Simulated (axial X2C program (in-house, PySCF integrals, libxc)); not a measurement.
**Relativistic diatomic calculation, with input and output: RuLi⁻**

RuLi⁻, single determinant with Ω = 2. Computed at this level: PBE0, two-component X2C with atomic mean-field Coulomb and Gaunt terms, Ru dyall-acv3z, Li dyall-av3z (cores contracted) (axial X2C program (in-house, PySCF integrals, libxc)).

Input:
```
{"zs": [44, 3], "q": -1, "bas": ["dyall-acv3z", "dyall-av3z"], "levels": ["PBE0", "HF", "r2SCAN0"], "cc": true, "r0": 2.58, "thr": -2.0, "nmax": 90, "npts": 10, "nst": 2, "ntry": 6}
```

The line is the task of a batch: nuclear charges, charge, bases, the levels to run, a first guess of the distance and further settings. This report covers PBE0 with spin-orbit coupling. The log is that of the reference distance 2.627 Å.

The run was one of a batch that the task file lists, launched with:
```bash
python <driver script> task.json out
```

The program's output:
```
two-component X2C + atomic mean field  PBE0
basis functions 210  fitting functions 936  grid points 5086
iter        total energy     max residual
   1      -4534.758902874     3.70e+00
   2      -4535.432129036     2.58e+00
   3      -4535.667951533     2.13e-01
   4      -4535.702777290     5.83e-01
   5      -4535.749742541     8.57e-02
   6      -4535.751545387     6.61e-02
   7      -4535.753457183     1.58e-02
   8      -4535.753595881     1.58e-02
   9      -4535.753697534     8.84e-03
  10      -4535.753715094     4.87e-03
  11      -4535.753731864     1.84e-03
  12      -4535.753739729     2.35e-03
  13      -4535.753741631     1.74e-03
  14      -4535.753743120     6.16e-04
  15      -4535.753744379     5.28e-04
  16      -4535.753744818     8.90e-04
  17      -4535.753745303     3.95e-04
  18      -4535.753745639     3.66e-04
  19      -4535.753745791     3.22e-04
  20      -4535.753745923     1.55e-04
  21      -4535.753745973     8.13e-05
  22      -4535.753745985     5.95e-05
  23      -4535.753745991     3.09e-05
  24      -4535.753745994     2.35e-05
  25      -4535.753745995     2.08e-05
  26      -4535.753745996     1.63e-05
converged
one-electron -6311.89288860  Coulomb 1888.15371938  exact exchange -33.55818958  xc functional -102.80761175  nuclear repulsion 26.58979514  atomic mean-field constant -2.23857059
```

The points of the curve:

| R (Å) | E (hartree) | dipole (D; origin at the first atom, positive when the second is positive) | highest filled (eV) | lowest empty (eV) |
| --- | --- | --- | --- | --- |
| 2.469 | −4535.752853 | −12.73 | 0.53 | 1.23 |
| 2.548 | −4535.753546 | −12.33 | 0.52 | 1.25 |
| 2.627 | −4535.753746 | −11.99 | 0.50 | 1.26 |
| 2.719 | −4535.753478 | −11.64 | 0.47 | 1.27 |
| 2.811 | −4535.752800 | −11.35 | 0.45 | 1.28 |

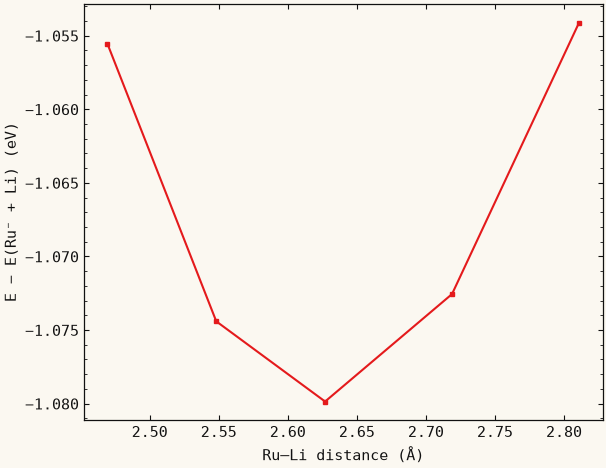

Figure 1. Energy at 5 bond lengths, for one set of occupations held fixed; the line joins the points. A polynomial of degree 3 through 5 points gives rₑ = 2.624 Å, ωₑ = 269.0 cm⁻¹ and Bₑ = 0.3731 cm⁻¹. The minimum lies 1.08 eV below Ru⁻ + Li, each computed as one determinant at the same level.

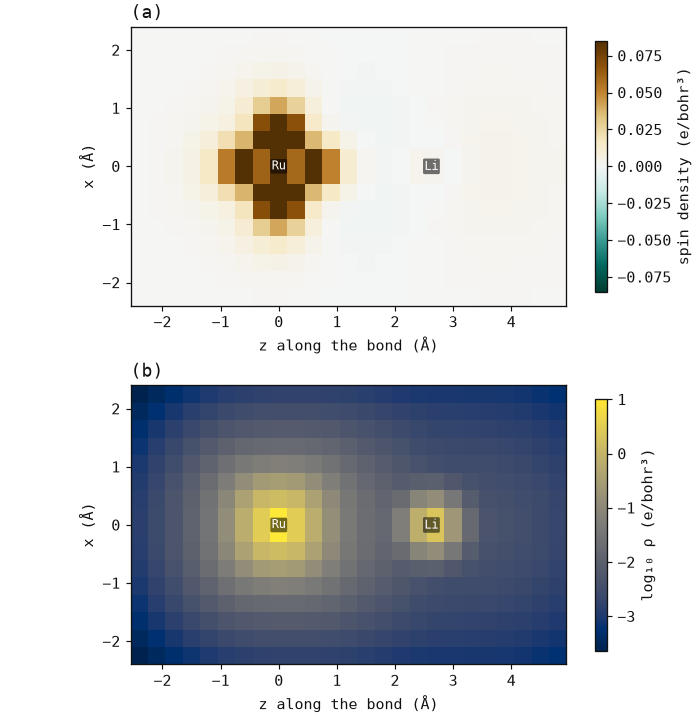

Figure 2. (a) spin density; (b) electron density on a logarithmic scale, in a plane that holds the axis, at 2.63 Å, on points 0.3 Å apart (one half computed, the other mirrored); the structure near the nuclei is finer than these points.

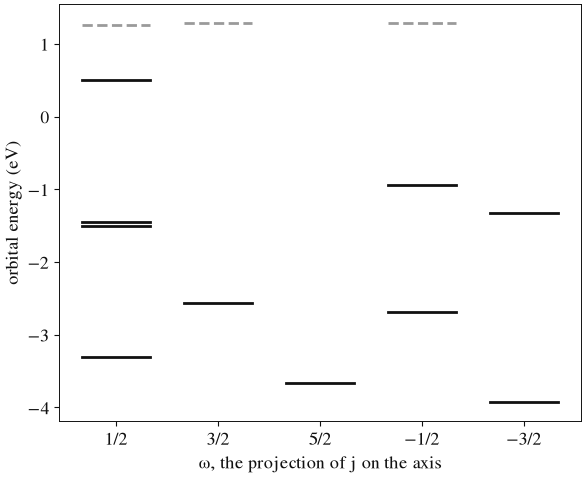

Figure 3. Orbital energies near the frontier at 2.63 Å, filled (solid) and empty (dashed). The highest filled spinor (1/2; 40 % Li p, 32 % Li s) lies at 0.50 eV, the lowest empty one (1/2; 92 % Li p, 3 % Ru p) at 1.26 eV. A filled level above zero is held only by the finite basis .

Summary:

- outcome: converged; a filled level lies above zero
- bond length rₑ: 2.624 Å
- ωₑ: 269.0 cm⁻¹
- energy at the minimum: −4535.75374 hartree
- depth below the fragments: 1.08 eV
- hardware: 1 thread of AMD EPYC (Zen 3), 24 GiB of memory available, shared host
- wall time: 13 s
- peak memory: 0.67 GiB

Remarks:

The highest filled level (PBE0, up to 0.53 eV) lies above zero. That is common for anions, where the functional's self-interaction leaves the outer electrons unbound; only the finite basis holds them, so such levels depend on it. Caveats: 5 of the 10 points asked for were kept.
